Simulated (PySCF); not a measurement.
# OCS (carbonyl sulfide): FCI/STO-3G

What is the vertical singlet–triplet gap of OCS (carbonyl sulfide) at FCI/STO-3G? Input form: a Python script.

The calculation is run with PySCF 2.14.0.

10 further runs of the same task are left out: 10 set aside as unsound or not needed.

## Step 1: Starting point

The species is OCS (3 atoms), meant as a singlet with charge 0. As SMILES, `O=C=S`. The coordinates come from a GFN2-xTB relaxation.

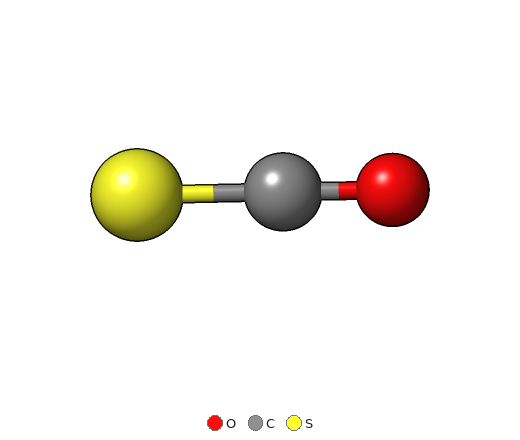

The structure, seen from a chosen angle (oxygen red, carbon grey, sulfur yellow).

## Step 2: The energy at FCI/STO-3G

File start.xyz:

```xyz
3

O      0.917690     0.682680     0.579560
C      0.092740     0.066300     0.058350
S     -1.010430    -0.748980    -0.637910
```

File input.py:

```python
# O=C=S
from pyscf import gto, scf, mcscf
from pyscf import fci

mol = gto.M(
    atom='start.xyz',
    basis='sto-3g',
    charge=0,
    verbose=3,
    max_memory=1860,
)

mf = scf.RHF(mol)
mf.conv_tol = 1e-10
mf.kernel()
if not mf.converged:
    mf = mf.newton().run(mf.mo_coeff, mf.mo_occ)

cas = mcscf.CASCI(mf, mf.mo_coeff.shape[-1] - 7, (mol.nelec[0] - 7, mol.nelec[1] - 7))  # full CI above the frozen core
cas.fcisolver = fci.direct_spin0.FCI(mol)  # even spin states alone
cas.kernel()
print('<S^2> = %.4f' % cas.fcisolver.spin_square(cas.ci, cas.ncas, cas.nelecas)[0])
energy = cas.e_tot
print('E = %.10f Eh' % energy)
```

Command:

```
$ OMP_NUM_THREADS=1 python input.py
```

The log of the run:

```text
converged SCF energy = -504.402647779071
CASCI E = -504.593582905566  E(CI) = -57.0802336740402  S^2 = 0.0000000
<S^2> = 0.0000
E = -504.5935829056 Eh
```

It took 4.2 s on 1 thread of Arm Neoverse V1, shared host; peak memory 0.17 GiB.

## Step 3: The triplet

File run.py:

```python
from pyscf import gto, scf, mcscf

molecule = gto.M(
    atom=[
    ('O', (0.917690, 0.682680, 0.579560)),
    ('C', (0.092740, 0.066300, 0.058350)),
    ('S', (-1.010430, -0.748980, -0.637910)),
],
    verbose=4,
    max_memory=1860,
    charge=0,
    spin=2,
    basis='sto-3g',
)

hf = scf.ROHF(molecule)
hf.conv_tol = 1e-10
hf.kernel()
if not hf.converged:
    hf = hf.newton().run(hf.mo_coeff, hf.mo_occ)

cas = mcscf.CASCI(hf, hf.mo_coeff.shape[-1] - 7, (molecule.nelec[0] - 7, molecule.nelec[1] - 7))  # full CI above the frozen core
cas.fix_spin_(ss=2.0)
cas.kernel()
e_tot = cas.e_tot
print('Final energy', e_tot)
```

Command:

```
$ OMP_NUM_THREADS=1 python run.py
```

The log of the run:

```text
PySCF version 2.14.0

[INPUT] num. atoms = 3
[INPUT] num. electrons = 30
[INPUT] charge = 0
[INPUT] spin (= nelec alpha-beta = 2S) = 2
[INPUT] symmetry False subgroup None
[INPUT] Mole.unit = angstrom
[INPUT] Symbol           X                Y                Z      unit          X                Y                Z       unit  Magmom
[INPUT]  1 O      0.917690000000   0.682680000000   0.579560000000 AA    1.734182767252   1.290078230718   1.095209672753 Bohr   0.0
[INPUT]  2 C      0.092740000000   0.066300000000   0.058350000000 AA    0.175253200792   0.125288842059   0.110265519368 Bohr   0.0
[INPUT]  3 S     -1.010430000000  -0.748980000000  -0.637910000000 AA   -1.909435968044  -1.415367072777  -1.205475192121 Bohr   0.0

nuclear repulsion = 80.187879661178
number of shells = 11
number of NR pGTOs = 57
number of NR cGTOs = 19
basis = sto-3g
ecp = {}

******** <class 'pyscf.scf.rohf.ROHF'> ********
method = ROHF
initial guess = minao
damping factor = 0
level_shift factor = 0
DIIS = <class 'pyscf.scf.diis.CDIIS'>
diis_start_cycle = 1
diis_space = 8
diis_damp = 0
SCF conv_tol = 1e-10
SCF conv_tol_grad = None
SCF max_cycles = 50
direct_scf = True
direct_scf_tol = 1e-13
num. doubly occ = 14  num. singly occ = 2
Set gradient conv threshold to 1e-05
init E= -504.832728121216

WARN: HOMO 0.175595882002817 >= LUMO 0.175608344243539

cycle= 1 E= -504.162291385507  delta_E= 0.67  |g|= 0.451  |ddm|= 2.31
  HOMO = 0.176239426904556  LUMO = 0.350678572996502  gap/eV = 4.74673
cycle= 2 E= -504.205654120876  delta_E= -0.0434  |g|= 0.377  |ddm|= 0.727
  HOMO = 0.16154684293863  LUMO = 0.354062242990118  gap/eV = 5.23861
cycle= 3 E= -504.247790345406  delta_E= -0.0421  |g|= 0.0358  |ddm|= 0.302
  HOMO = 0.172279141480417  LUMO = 0.366353185692833  gap/eV = 5.28102
cycle= 4 E= -504.249049265155  delta_E= -0.00126  |g|= 0.0168  |ddm|= 0.0713
  HOMO = 0.166234872419018  LUMO = 0.363691561083158  gap/eV = 5.37307
cycle= 5 E= -504.24931056387  delta_E= -0.000261  |g|= 0.00993  |ddm|= 0.0279
  HOMO = 0.165836270088218  LUMO = 0.364514076024429  gap/eV = 5.40630
cycle= 6 E= -504.249466875  delta_E= -0.000156  |g|= 0.00554  |ddm|= 0.0263
  HOMO = 0.165364338992125  LUMO = 0.363951785030347  gap/eV = 5.40384
cycle= 7 E= -504.249547315218  delta_E= -8.04e-05  |g|= 0.00134  |ddm|= 0.0281
  HOMO = 0.164608781520236  LUMO = 0.363638711764494  gap/eV = 5.41588
cycle= 8 E= -504.249554394178  delta_E= -7.08e-06  |g|= 0.000194  |ddm|= 0.0114
  HOMO = 0.164607434868607  LUMO = 0.363666610492133  gap/eV = 5.41668
cycle= 9 E= -504.249554421756  delta_E= -2.76e-08  |g|= 3.09e-05  |ddm|= 0.000491
  HOMO = 0.164605614435343  LUMO = 0.363669728264762  gap/eV = 5.41681
cycle= 10 E= -504.249554422309  delta_E= -5.54e-10  |g|= 4.4e-06  |ddm|= 6.19e-05
  HOMO = 0.164604412868851  LUMO = 0.36367011857199  gap/eV = 5.41685
cycle= 11 E= -504.249554422364  delta_E= -5.5e-11  |g|= 1.22e-06  |ddm|= 2.78e-05
  HOMO = 0.164604496305021  LUMO = 0.36366990501754  gap/eV = 5.41685
Extra cycle  E= -504.249554422366  delta_E= -1.36e-12  |g|= 3.71e-07  |ddm|= 1.72e-06
converged SCF energy = -504.249554422366

******** <class 'pyscf.mcscf.casci.CASCI'> ********
CAS (9e+7e, 12o), ncore = 7, nvir = 0
natorb = False
canonicalization = True
sorting_mo_energy = False
******** <class 'pyscf.fci.addons.SpinPenaltyFCISolver'> ********
max. cycles = 200
conv_tol = 1e-08
davidson only = True
linear dependence = 1e-12
level shift = 0.001
max iter space = 12
nroots = 1
pspace_size = 400
spin = None
Density matrix diagonal elements [1.99258907 1.99092034 1.98474603 1.94767483 1.94264723 1.97573545
 1.49719537 1.48662353 0.57377108 0.55467208 0.03769402 0.01573098]
CASCI converged
CASCI E = -504.388053880663  E(CI) = -56.8750204968816  S^2 = 2.0000000
Final energy -504.38805388066254
```

Run time: 8.4 s. Hardware: 1 thread of Arm Neoverse V1, shared host; peak memory 0.15 GiB.

## Step 4: Results

Level: FCI/STO-3G, 7 core orbitals frozen.

| quantity | value |
| --- | --- |
| singlet: total energy | -504.59358 Eh |
| singlet: dipole moment (Hartree–Fock density) | 0.17 D |
| singlet: HOMO energy (Hartree–Fock orbitals) | -7.63 eV |
| singlet: LUMO energy (Hartree–Fock orbitals) | 7.83 eV |
| singlet: HOMO–LUMO gap (Hartree–Fock orbitals) | 15.46 eV |
| singlet: correlation energy (7 core orbitals frozen) | -190.9 mEh |
| triplet: total energy | -504.38805 Eh |
| triplet: dipole moment (Hartree–Fock density) | 1.65 D |
| triplet: correlation energy (7 core orbitals frozen) | -138.5 mEh |
| vertical energy of the triplet above the singlet | 5.593 eV |

What this shows: At this shape the triplet lies 5.59 eV (129 kcal/mol) above the singlet. In a minimal basis such a difference can be off by several eV, whatever the method. Mulliken charges (singlet) of the mean-field density run from -0.20 on O1 to +0.11 on C2. Mulliken charges (triplet) of the mean-field density run from -0.15 on O1 to +0.30 on S3.
